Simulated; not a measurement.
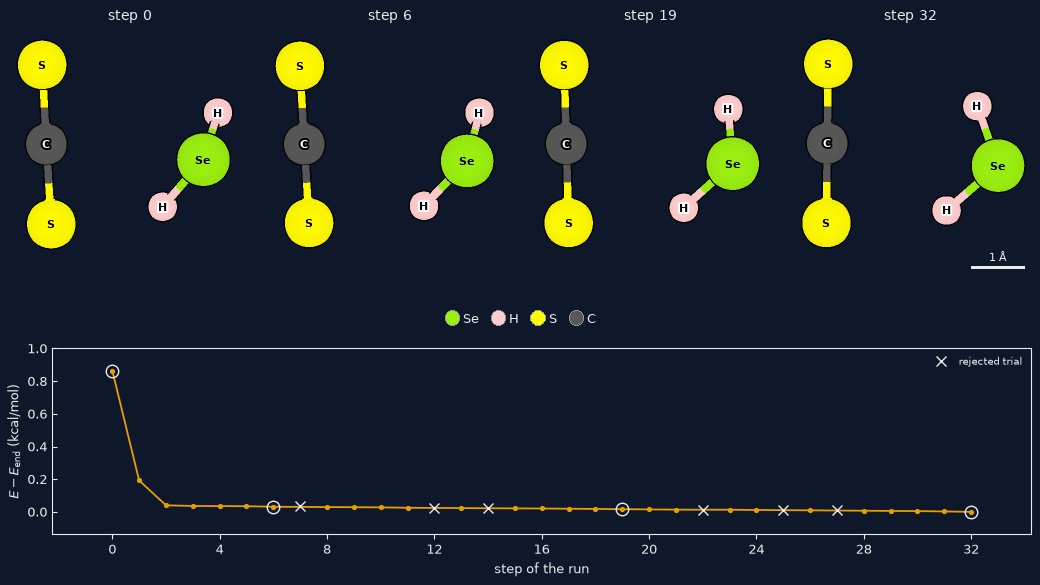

Frames of a relaxation of CH2S2Se, marked on the history of the run. Style: ball-and-stick. Shown from a free direction.

These are results of an electronic-structure code, RKS PBE0-D4/def2-TZVP, not measurements. (force threshold 0.005 eV/Å; at most 200 steps)

### What happens along the run?

Over 26 accepted moves (32 points after the start) the energy falls by 0.86 kcal/mol. Largest force component: 0.92 eV/Å at the start, 0.0016 eV/Å at the end. The line search rejected the trial steps at points 7, 12, 14, 22, 25, 27 of the run, counted from 0. The forces were under the threshold at step 6 (counted from 0), but the run went on from there. The atom that moves furthest after the best rigid fit is an H atom (0.45 Å). Largest moves by element: H 0.45 Å, Se 0.33 Å, S 0.18 Å, C 0.05 Å. Near-neighbour distances that change, for instance: C–S 1.568 → 1.548 Å, H–Se 1.487 → 1.467 Å. From step 0 to 6: the Se atom moves most (0.08 Å), energy −0.83 kcal/mol. From step 6 to 19: an H atom moves most (0.23 Å), energy −0.01 kcal/mol. From step 19 to 32: an H atom moves most (0.24 Å), energy −0.02 kcal/mol.

```tsv
step	E − E(0), kcal/mol	largest force component, eV/Å	note
0	0.00	0.9178	
1	-0.67	0.4209	
2	-0.82	0.0718	
3	-0.83	0.0088	
4	-0.83	0.0065	
5	-0.83	0.0281	
6	-0.83	0.0018	
7	-0.83	0.1140	rejected
8	-0.84	0.0227	
9	-0.84	0.0297	
10	-0.84	0.0208	
11	-0.84	0.0239	
12	-0.84	0.0818	rejected
13	-0.84	0.0222	
15	-0.84	0.0139	
16	-0.84	0.0443	
17	-0.85	0.0494	
18	-0.85	0.0255	
19	-0.85	0.0013	
20	-0.85	0.0457	
22	-0.85	0.0249	rejected
23	-0.85	0.0017	
24	-0.85	0.0247	
25	-0.85	0.0853	rejected
26	-0.86	0.0178	
27	-0.85	0.0953	rejected
29	-0.86	0.0418	
30	-0.86	0.0627	
31	-0.86	0.0375	
32	-0.86	0.0016
```

Limits of the set-up: the start holds two separate molecules, 3.0 Å apart at their closest, whose relative position is a soft coordinate.

Timing: the PBE0-D4/def2-TZVP relaxation behind this (6 atoms in its input) took 32 s of wall time on 4 threads of AMD EPYC 9R45. The command was `dft run in.yaml --threads 4 --pin off --events-out ev --progress --plain --max-ram 9574MiB`. The host was shared, so the time is rough. The program was a development build.
